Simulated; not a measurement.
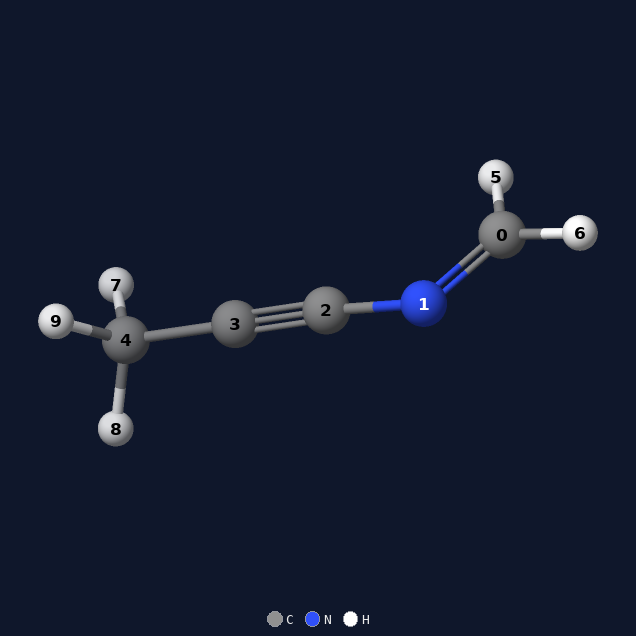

The picture shows the input geometry. Atoms are numbered from 0, in the order of the input.

Input:

```yaml
crystal:
  periodic: [false, false, false]
  atoms:
    - {symbol: C, position_ang: [-1.470463, 0.439653, -2.117052]}
    - {symbol: N, position_ang: [-0.902276, -0.530370, -1.526890]}
    - {symbol: C, position_ang: [-0.198610, -0.350654, -0.409643]}
    - {symbol: C, position_ang: [0.459948, -0.309787, 0.600479]}
    - {symbol: C, position_ang: [1.250203, -0.255285, 1.813313]}
    - {symbol: H, position_ang: [-1.423750, 1.471169, -1.757660]}
    - {symbol: H, position_ang: [-2.031289, 0.233208, -3.025185]}
    - {symbol: H, position_ang: [1.313088, 0.759137, 2.214888]}
    - {symbol: H, position_ang: [0.818362, -0.899111, 2.584574]}
    - {symbol: H, position_ang: [2.267886, -0.609159, 1.626277]}
basis:
  gaussian: {orbitals: "6-31G*"}
hamiltonian: {xc: {name: r2SCAN}, dispersion: d3bjatm}
md: {timestep: 1 fs, n_steps: 20, ensemble: nvt_nose_hoover, temperature: 700, initial_velocities: maxwell_boltzmann, seed: 946}
```

Command:

```sh
dft run in.yaml --threads 2 --pin off --events-out ev --progress --plain --max-ram 4352MiB
```

Output (its end):

```
mean field -5712.77758416 eV, -209.9407039581 hartree, gradient 1.5e-5 eV, S^2 0.000000; 1 other end points of the search recorded, 0 dependent functions left out
the calculation of the forces begins
reference -5712.77759099 eV, -209.9407042091 hartree; 18, 18 occupied and 67, 67 virtual orbitals, 1052 factors
md step    20: t =    20.00 fs  T =   412.1 K  F+E_penalty+E_count = -5712.82484025 eV  E_kin = 0.426129 eV  conserved = -5712.40467972 eV  (51 SCF iters, 3 dispersion substeps)
Total energy: -5712.82484708 eV, -209.9424408385 hartree
Atom 0 at    -1.464676     0.449302    -2.130868 Å, force     0.455901     2.185348     0.979455 eV/Å
Atom 1 at    -0.875744    -0.558709    -1.575465 Å, force     0.117395     1.145725     0.854562 eV/Å
Atom 2 at    -0.228370    -0.319350    -0.388312 Å, force     0.086209    -0.751265     0.490930 eV/Å
Atom 3 at     0.366858    -0.374607     0.696334 Å, force    -0.598856     0.345541    -2.050159 eV/Å
Atom 4 at     1.312043    -0.234051     1.784232 Å, force    -1.895455     1.155983     1.501433 eV/Å
Atom 5 at    -1.480239     1.558761    -1.716795 Å, force     0.158696    -2.142699    -0.381079 eV/Å
Atom 6 at    -1.926692     0.390984    -3.102492 Å, force    -0.233707    -0.669513    -0.386075 eV/Å
Atom 7 at     1.398431     0.844253     2.131387 Å, force    -0.092253    -1.067800    -0.264008 eV/Å
Atom 8 at     0.983635    -0.854447     2.653547 Å, force     0.353657     0.384865    -0.349155 eV/Å
Atom 9 at     2.258502    -0.559142     1.467036 Å, force     1.648414    -0.586186    -0.395905 eV/Å
Dipole moment:     0.057755     0.335409     0.098808 e Å
```

Self-consistency was reached.

Timing: the run behind this (10 atoms in its input) took 82 s on 2 threads of Intel Xeon at 2.5 GHz. The host was shared, and the program was a development build.
